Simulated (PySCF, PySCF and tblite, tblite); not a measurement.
# C8H9N: a path driven as rotation about a bond, and NMR exchange

How fast is rotation about a bond in C8H9N (`C/C=N/c1ccccc1`), and when do the exchanging lines merge?

Programs: PySCF 2.14.0 with density-fitted response routines of our own, and tblite 0.8.0. All values are computed, except where a source is named. Atoms count from 0 throughout.

## (1) The starting structure

18 atoms, charge 0, multiplicity 1; geometry from: force field or distance geometry start.

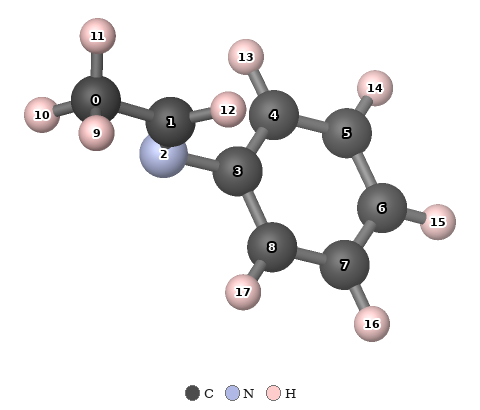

The starting geometry (carbon dark grey, nitrogen light blue, hydrogen pink), atoms numbered.

## (2) GFN2-xTB relaxation, start minimum

Job settings and geometry (Å):

```
{"job": {"xc": "GFN2-xTB", "basis": "xTB", "kind": "relax"}, "charge": 0, "multiplicity": 1}
C      3.447700     0.299800    -0.230000
C      1.942700     0.289300    -0.358900
N      1.228300    -0.266400     0.571300
C     -0.165500    -0.212600     0.340800
C     -0.925100     0.844800     0.844500
C     -2.309200     0.885300     0.625900
C     -2.932800    -0.146100    -0.065800
C     -2.178800    -1.220800    -0.533200
C     -0.800000    -1.264900    -0.325900
H      3.864900    -0.213400    -1.087500
H      3.761800    -0.189200     0.689900
H      3.777700     1.337400    -0.232800
H      1.510700     0.759400    -1.240300
H     -0.431300     1.644900     1.384600
H     -2.890100     1.728200     1.013200
H     -4.011200    -0.120900    -0.208800
H     -2.673600    -2.036400    -1.061500
H     -0.225000    -2.112200    -0.684800
```

Run with:

```console
> OMP_NUM_THREADS=1 python ens_run.py task.json out
```

This one command runs the whole study; its stages follow in the order run.

Output:

```text
step      E/eV     max force
  0    -669.36786    2.827
  1    -669.43889    2.437
  2    -669.48517    0.426
  3    -669.49573    0.275
  4    -669.50194    0.219
  5    -669.50331    0.184
  6    -669.50544    0.148
  7    -669.50690    0.158
  8    -669.50827    0.120
  9    -669.50974    0.148
 10    -669.51080    0.103
 11    -669.51157    0.077
 12    -669.51240    0.083
 13    -669.51361    0.129
 14    -669.51521    0.156
 15    -669.51705    0.139
 16    -669.51898    0.129
 17    -669.52105    0.116
 18    -669.52323    0.130
 19    -669.52532    0.098
 20    -669.52713    0.092
 21    -669.52852    0.094
 22    -669.52957    0.090
 23    -669.53043    0.075
 24    -669.53133    0.076
 25    -669.53243    0.097
 26    -669.53372    0.103
 27    -669.53498    0.100
 28    -669.53596    0.072
 29    -669.53672    0.068
 30    -669.53747    0.085
 31    -669.53833    0.112
 32    -669.53919    0.093
 33    -669.53987    0.063
 34    -669.54038    0.073
 35    -669.54085    0.059
 36    -669.54122    0.047
 37    -669.54139    0.030
 38    -669.54145    0.015
 39    -669.54148    0.020
 40    -669.54151    0.015
 41    -669.54153    0.009
 42    -669.54154    0.005
 43    -669.54154    0.007
 44    -669.54154    0.006
 45    -669.54155    0.003
 46    -669.54155    0.004
 47    -669.54155    0.006
 48    -669.54155    0.005
 49    -669.54155    0.002
 50    -669.51571    1.124
 51    -669.53427    0.908
 52    -669.54348    0.222
 53    -669.54589    0.108
 54    -669.54658    0.065
 55    -669.54686    0.067
 56    -669.54715    0.041
 57    -669.54724    0.027
 58    -669.54731    0.028
 59    -669.54738    0.033
 60    -669.54745    0.021
 61    -669.54750    0.021
 62    -669.54758    0.028
 63    -669.54771    0.055
 64    -669.54790    0.065
 65    -669.54810    0.045
 66    -669.54829    0.041
 67    -669.54849    0.038
 68    -669.54876    0.077
 69    -669.54915    0.102
 70    -669.54971    0.106
 71    -669.55048    0.091
 72    -669.55148    0.076
 73    -669.55267    0.081
 74    -669.55391    0.081
 75    -669.55523    0.088
 76    -669.55648    0.169
 77    -669.55497    0.463
 78    -669.55833    0.068
 79    -669.55894    0.054
 80    -669.56005    0.065
 81    -669.56037    0.060
 82    -669.56098    0.049
 83    -669.56123    0.045
 84    -669.56162    0.048
 85    -669.56200    0.047
 86    -669.56232    0.046
 87    -669.56254    0.036
 88    -669.56275    0.037
 89    -669.56298    0.038
 90    -669.56317    0.039
 91    -669.56330    0.030
 92    -669.56341    0.029
 93    -669.56355    0.033
 94    -669.56374    0.034
 95    -669.56398    0.043
 96    -669.56428    0.048
 97    -669.56468    0.050
 98    -669.56525    0.057
 99    -669.56592    0.057
100    -669.56646    0.076
101    -669.56695    0.079
102    -669.56743    0.062
103    -669.56813    0.056
104    -669.56852    0.053
105    -669.56892    0.041
106    -669.56924    0.053
107    -669.56958    0.064
108    -669.56980    0.047
109    -669.57000    0.038
110    -669.57022    0.039
111    -669.57057    0.039
112    -669.57080    0.032
113    -669.57092    0.017
114    -669.57098    0.023
115    -669.57103    0.020
116    -669.57108    0.018
117    -669.57114    0.018
118    -669.57117    0.015
119    -669.57121    0.012
120    -669.57122    0.010
121    -669.57124    0.011
122    -669.57125    0.011
123    -669.57126    0.008
124    -669.57127    0.006
125    -669.57128    0.007
126    -669.57129    0.008
127    -669.57129    0.005
128    -669.57130    0.005
129    -669.57130    0.005
130    -669.57131    0.006
131    -669.57132    0.007
132    -669.57133    0.009
133    -669.57135    0.009
134    -669.57136    0.011
135    -669.57138    0.010
136    -669.57139    0.008
137    -669.57141    0.007
138    -669.57142    0.008
139    -669.57142    0.007
140    -669.57143    0.006
141    -669.57144    0.007
142    -669.57144    0.005
143    -669.57145    0.004
144    -669.57145    0.003
```

Gain 0.204 eV; displacement 0.39 Å root mean square.

## (3) Relaxed scan, rotation

Job settings and geometry (Å):

```
{"job": {"xc": "GFN2-xTB", "basis": "xTB", "coordinate": [["t", [0, 1, 2, 3], 0.5], ["t", [12, 1, 2, 3], 0.5]], "kind": "drive"}, "charge": 0, "multiplicity": 1}
C      3.457186     0.329430    -0.126170
C      1.988213     0.483652    -0.283580
N      1.192989    -0.391861     0.143119
C     -0.184106    -0.275029     0.083366
C     -0.850122     0.868008     0.526905
C     -2.231379     0.910381     0.527668
C     -2.964260    -0.174264     0.076702
C     -2.307300    -1.313065    -0.363336
C     -0.928488    -1.372675    -0.349970
H      3.935560     0.320215    -1.104822
H      3.684219    -0.592690     0.400477
H      3.857892     1.176627     0.429374
H      1.654103     1.390200    -0.809462
H     -0.274001     1.706803     0.892118
H     -2.738796     1.797641     0.878546
H     -4.043435    -0.135635     0.074054
H     -2.876279    -2.162839    -0.711763
H     -0.406406    -2.254587    -0.688726
```

Output:

```text
point  coordinate     E/eV
  0    100.100     -669.51668
  1    114.100     -669.35589
  2    129.500     -669.23684
  3    145.600     -669.13241
  4    161.100     -669.13775
  5    176.100     -669.13771
  6    191.200     -669.13388
  7    206.200     -669.13622
  8    222.600     -669.20147
  9    237.700     -669.38986
 10    252.000     -669.52517
 11    266.100     -669.57186
```

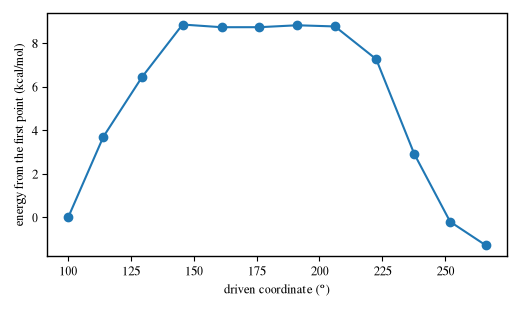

Energy along the scan.

## (4) Nudged elastic band, leg 1

Changed since step 3:

```diff
@@ -1,2 +1,2 @@
-{"job": {"xc": "GFN2-xTB", "basis": "xTB", "coordinate": [["t", [0, 1, 2, 3], 0.5], ["t", [12, 1, 2, 3], 0.5]], "kind": "drive"}, "charge": 0, "multiplicity": 1}
+{"job": {"xc": "GFN2-xTB", "basis": "xTB", "kind": "neb"}, "charge": 0, "multiplicity": 1}
 C      3.457186     0.329430    -0.126170
```

Output:

```text
image   E - E0 / eV
  0       0.0000
  1       0.0558
  2       0.0827
  3       0.0936
  4       0.4393
  5       0.1012
  6      -0.0040
```

The run did not converge, so its numbers are no properties of the molecule.

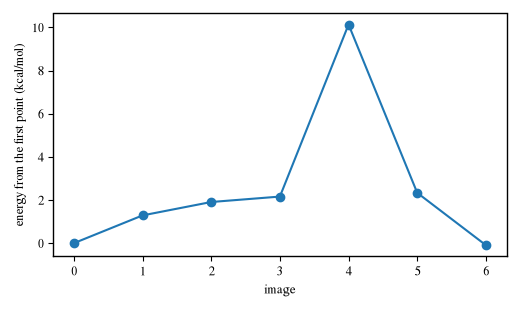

Energy along the band.

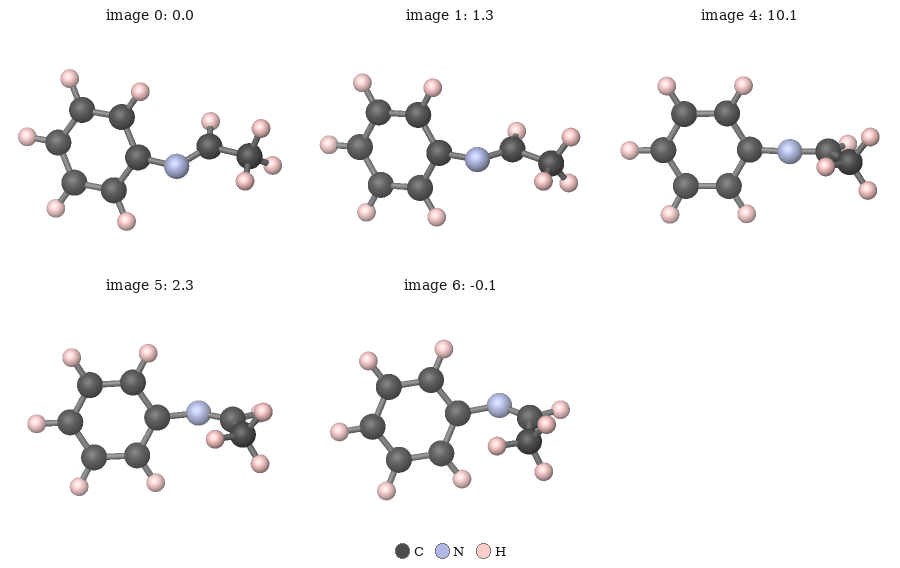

Images along the band, with energies in kcal/mol.

## (5) Saddle search, leg 1

Job settings and geometry (Å):

```
{"job": {"xc": "GFN2-xTB", "basis": "xTB", "kind": "saddle"}, "charge": 0, "multiplicity": 1}
C      3.388593    -0.050375     0.025148
C      2.168959     0.558594    -0.581846
N      1.053543     0.508613    -0.043229
C     -0.251057     0.253774     0.021161
C     -1.121474     1.041085     0.785254
C     -2.454507     0.699754     0.886526
C     -2.950451    -0.425230     0.246893
C     -2.093219    -1.206688    -0.512265
C     -0.761147    -0.876848    -0.637524
H      3.777078    -0.791337    -0.672843
H      3.147657    -0.535558     0.966401
H      4.161761     0.700149     0.179639
H      2.342732     1.135794    -1.503777
H     -0.738632     1.918669     1.285319
H     -3.117940     1.322971     1.470206
H     -3.993789    -0.687188     0.336685
H     -2.467408    -2.084566    -1.020876
H     -0.090701    -1.481613    -1.230874
```

Output:

```text
step      E/eV     max force
  0    -669.13241   0.8078
  1    -669.14779   0.5746
  2    -669.13806   0.6703
  3    -669.12234   0.3333
  4    -669.12812   0.2560
  5    -669.12919   0.3856
  6    -669.13719   0.0653
  7    -669.13775   0.1393
  8    -669.13807   0.0440
  9    -669.13854   0.0586
 10    -669.13864   0.0144
 11    -669.13872   0.0205
 12    -669.13874   0.0049
 13    -669.13874   0.0000
lowest wavenumbers (cm-1): -256.1 69.8 111.3 144.5 163.9 332.3
```

Point group Cs; 1 imaginary mode, 256i cm⁻¹, carried by N2, C0. It was not shown to link both ends.

At the saddle the angle C1–N2–C3 (180°) is nearly straight.

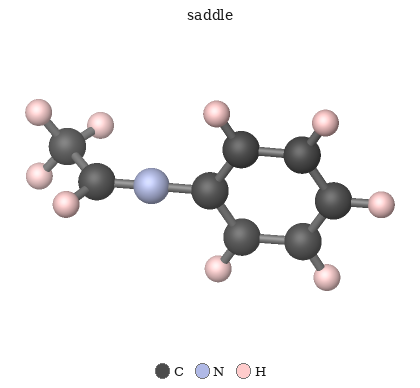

The saddle point.

## (6) Saddle search, leg 1

Job settings and geometry (Å):

```
{"job": {"xc": "GFN2-xTB", "basis": "xTB", "kind": "saddle"}, "charge": 0, "multiplicity": 1}
C      3.323403     0.074247     0.141006
C      2.196337     0.550228    -0.721843
N      1.052215     0.284897    -0.352266
C     -0.265896     0.154090    -0.251415
C     -0.995675     1.043517     0.548500
C     -2.303610     0.756268     0.872595
C     -2.911575    -0.401033     0.410708
C     -2.196064    -1.272843    -0.395415
C     -0.887180    -1.006164    -0.732815
H      3.938513    -0.642768    -0.397482
H      2.895482    -0.411329     1.016086
H      3.950594     0.903766     0.456767
H      2.448784     1.109147    -1.636339
H     -0.502783     1.927295     0.927155
H     -2.847115     1.435243     1.514236
H     -3.930565    -0.626491     0.684317
H     -2.655298    -2.184951    -0.749715
H     -0.309567    -1.693121    -1.334081
```

Output:

```text
step      E/eV     max force
  0    -669.13212   0.4606
  1    -669.12558   0.1784
  2    -669.13360   0.2246
  3    -669.13623   0.1448
  4    -669.13875   0.0399
  5    -669.13870   0.0259
  6    -669.13874   0.0037
lowest wavenumbers (cm-1): -256.1 70.1 114.3 144.5 164.9 332.4
```

Point group Cs; 1 imaginary mode, 256i cm⁻¹, carried by N2, C0. It was not shown to link both ends.

At the saddle the angle C1–N2–C3 (180°) is nearly straight.

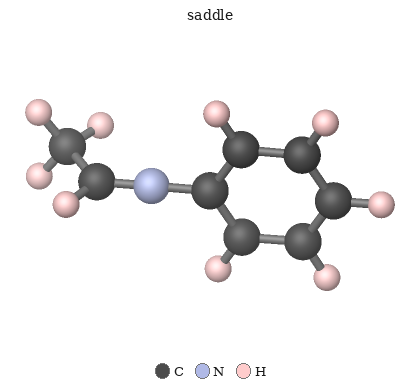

The saddle point.

## (7) Shieldings, start: PBE0/pcSseg-1

Job settings and geometry (Å):

```
{"job": {"kind": "nmr", "xc": "PBE0", "basis": "pcSseg-1", "pop": false}, "charge": 0, "multiplicity": 1}
C      3.457186     0.329430    -0.126170
C      1.988213     0.483652    -0.283580
N      1.192989    -0.391861     0.143119
C     -0.184106    -0.275029     0.083366
C     -0.850122     0.868008     0.526905
C     -2.231379     0.910381     0.527668
C     -2.964260    -0.174264     0.076702
C     -2.307300    -1.313065    -0.363336
C     -0.928488    -1.372675    -0.349970
H      3.935560     0.320215    -1.104822
H      3.684219    -0.592690     0.400477
H      3.857892     1.176627     0.429374
H      1.654103     1.390200    -0.809462
H     -0.274001     1.706803     0.892118
H     -2.738796     1.797641     0.878546
H     -4.043435    -0.135635     0.074054
H     -2.876279    -2.162839    -0.711763
H     -0.406406    -2.254587    -0.688726
```

Output:

```text
coarse grid: 15336 points
cycle   1  E = -364.4159765303  dE =  1.552e+00  |g| = 4.446e-01  |ddm| = 4.084e+00
cycle   2  E = -364.3950577844  dE =  2.092e-02  |g| = 5.565e-01  |ddm| = 1.124e+00
cycle   3  E = -364.4677173222  dE = -7.266e-02  |g| = 1.156e-01  |ddm| = 5.849e-01
cycle   4  E = -364.4702986776  dE = -2.581e-03  |g| = 4.257e-02  |ddm| = 1.051e-01
cycle   5  E = -364.4706378061  dE = -3.391e-04  |g| = 1.606e-02  |ddm| = 5.087e-02
cycle   6  E = -364.4707097244  dE = -7.192e-05  |g| = 3.260e-03  |ddm| = 2.086e-02
cycle   7  E = -364.4707121984  dE = -2.474e-06  |g| = 1.271e-03  |ddm| = 4.065e-03
final grid: 149008 points
cycle   8  E = -364.5222012443  dE = -3.751e-05  |g| = 7.835e-03  |ddm| = 4.247e-02
cycle   9  E = -364.5221977532  dE =  3.491e-06  |g| = 8.779e-03  |ddm| = 1.836e-02
cycle  10  E = -364.5222168360  dE = -1.908e-05  |g| = 2.024e-03  |ddm| = 1.013e-02
cycle  11  E = -364.5222178238  dE = -9.878e-07  |g| = 3.040e-04  |ddm| = 1.871e-03
cycle  12  E = -364.5222178423  dE = -1.841e-08  |g| = 1.034e-04  |ddm| = 3.425e-04
cycle  13  E = -364.5222178447  dE = -2.459e-09  |g| = 3.305e-05  |ddm| = 1.356e-04
cycle  14  E = -364.5222178450  dE = -2.377e-10  |g| = 1.153e-05  |ddm| = 4.164e-05
converged SCF energy = -364.5222178450

GIAO shielding tensors (ppm)
atom      isotropic    diamagn.    paramagn.     s11        s22        s33       span
  0 C      158.752     249.775     -91.022    139.886    148.665    187.705     47.818
  1 C       24.572     258.513    -233.941    -55.451      4.404    124.762    180.213
  2 N     -115.139     333.234    -448.374   -389.657   -142.666    186.904    576.561
  3 C       30.067     256.406    -226.339    -57.847      5.059    142.989    200.835
  4 C       66.071     253.457    -187.386    -26.221     58.004    166.431    192.652
  5 C       52.295     254.058    -201.763    -58.558     39.126    176.317    234.875
  6 C       57.122     254.212    -197.090    -53.318     45.648    179.037    232.355
  7 C       52.619     254.057    -201.437    -58.323     38.760    177.421    235.744
  8 C       57.757     249.798    -192.041    -38.310     43.363    168.219    206.529
  9 H       29.411      27.685       1.726     26.972     27.193     34.069      7.097
 10 H       29.306      29.092       0.214     25.930     28.285     33.703      7.773
 11 H       29.643      27.929       1.714     26.421     27.839     34.669      8.248
 12 H       23.869      34.242     -10.373     22.246     22.993     26.368      4.121
 13 H       24.935      33.867      -8.933     21.043     25.061     28.700      7.657
 14 H       24.146      30.345      -6.200     20.875     24.437     27.125      6.249
 15 H       24.331      29.272      -4.942     21.180     24.935     26.877      5.697
 16 H       24.071      29.691      -5.619     20.869     24.521     26.823      5.954
 17 H       24.300      32.252      -7.952     20.704     24.022     28.174      7.470
```

Run time: 28 s. Hardware: 1 thread of Arm Neoverse V1, shared host; peak memory 0.87 GiB.

This run: HOMO -6.44 eV, LUMO -0.80 eV; dipole 1.71 D.

## (8) Shieldings, saddle of leg 1: PBE0/pcSseg-1

Job settings and geometry (Å):

```
{"job": {"kind": "nmr", "xc": "PBE0", "basis": "pcSseg-1", "pop": false}, "charge": 0, "multiplicity": 1}
C      3.352207     0.052815     0.155003
C      2.212467     0.598307    -0.648064
N      1.024041     0.364351    -0.416192
C     -0.252947     0.118773    -0.175034
C     -0.990366     0.950489     0.681343
C     -2.319992     0.682884     0.926931
C     -2.948572    -0.403271     0.338792
C     -2.223454    -1.227299    -0.507340
C     -0.892798    -0.980128    -0.768274
H      4.006268    -0.530095    -0.491654
H      2.990126    -0.573070     0.965830
H      3.936570     0.876248     0.562689
H      2.500431     1.244079    -1.488951
H     -0.500837     1.797083     1.139615
H     -2.873766     1.333655     1.588702
H     -3.989992    -0.604854     0.537165
H     -2.701360    -2.077674    -0.972717
H     -0.328025    -1.622292    -1.427844
```

Output:

```text
coarse grid: 15336 points
cycle   1  E = -364.3778310155  dE =  1.661e+00  |g| = 4.680e-01  |ddm| = 4.091e+00
cycle   2  E = -364.3565762401  dE =  2.125e-02  |g| = 5.663e-01  |ddm| = 1.177e+00
cycle   3  E = -364.4388832457  dE = -8.231e-02  |g| = 7.034e-02  |ddm| = 6.110e-01
cycle   4  E = -364.4398866300  dE = -1.003e-03  |g| = 3.361e-02  |ddm| = 8.440e-02
cycle   5  E = -364.4401382287  dE = -2.516e-04  |g| = 1.025e-02  |ddm| = 3.291e-02
cycle   6  E = -364.4401594512  dE = -2.122e-05  |g| = 3.393e-03  |ddm| = 1.201e-02
cycle   7  E = -364.4401620721  dE = -2.621e-06  |g| = 1.126e-03  |ddm| = 4.366e-03
final grid: 149008 points
cycle   8  E = -364.4923352457  dE = -3.441e-05  |g| = 8.174e-03  |ddm| = 4.062e-02
cycle   9  E = -364.4923269441  dE =  8.302e-06  |g| = 1.016e-02  |ddm| = 1.963e-02
cycle  10  E = -364.4923512648  dE = -2.432e-05  |g| = 2.829e-03  |ddm| = 1.167e-02
cycle  11  E = -364.4923531681  dE = -1.903e-06  |g| = 2.817e-04  |ddm| = 2.463e-03
cycle  12  E = -364.4923531837  dE = -1.555e-08  |g| = 1.043e-04  |ddm| = 3.431e-04
cycle  13  E = -364.4923531863  dE = -2.660e-09  |g| = 3.074e-05  |ddm| = 1.364e-04
cycle  14  E = -364.4923531865  dE = -2.302e-10  |g| = 6.076e-06  |ddm| = 3.380e-05
converged SCF energy = -364.4923531865

GIAO shielding tensors (ppm)
atom      isotropic    diamagn.    paramagn.     s11        s22        s33       span
  0 C      156.945     252.465     -95.520    137.819    144.317    188.699     50.880
  1 C       43.428     256.508    -213.080    -23.930     20.142    134.073    158.003
  2 N     -154.836     336.546    -491.382   -537.962   -122.631    196.086    734.048
  3 C       47.140     257.632    -210.492    -40.360     42.286    139.493    179.853
  4 C       83.951     250.412    -166.461      2.294     84.786    164.772    162.478
  5 C       51.948     252.906    -200.958    -61.346     40.140    177.050    238.396
  6 C       68.296     253.693    -185.397    -35.994     62.617    178.263    214.257
  7 C       51.948     252.904    -200.956    -61.346     40.139    177.050    238.395
  8 C       83.955     250.417    -166.462      2.303     84.794    164.768    162.465
  9 H       29.531      28.404       1.127     27.044     27.658     33.891      6.847
 10 H       29.842      31.754      -1.911     26.741     29.408     33.378      6.638
 11 H       29.531      28.401       1.130     27.047     27.656     33.890      6.843
 12 H       23.096      30.997      -7.901     20.066     22.750     26.471      6.406
 13 H       25.787      32.386      -6.599     21.438     26.552     29.372      7.934
 14 H       24.319      29.660      -5.342     21.539     24.587     26.830      5.291
 15 H       25.120      29.246      -4.126     22.141     26.245     26.972      4.831
 16 H       24.319      29.661      -5.342     21.539     24.587     26.830      5.291
 17 H       25.788      32.388      -6.600     21.438     26.553     29.372      7.935
```

It took 28 s on 1 thread of Arm Neoverse V1, shared host; peak memory 0.89 GiB.

This run: HOMO -5.29 eV, LUMO -0.45 eV; dipole 2.85 D.

[end of part 1 of 2]
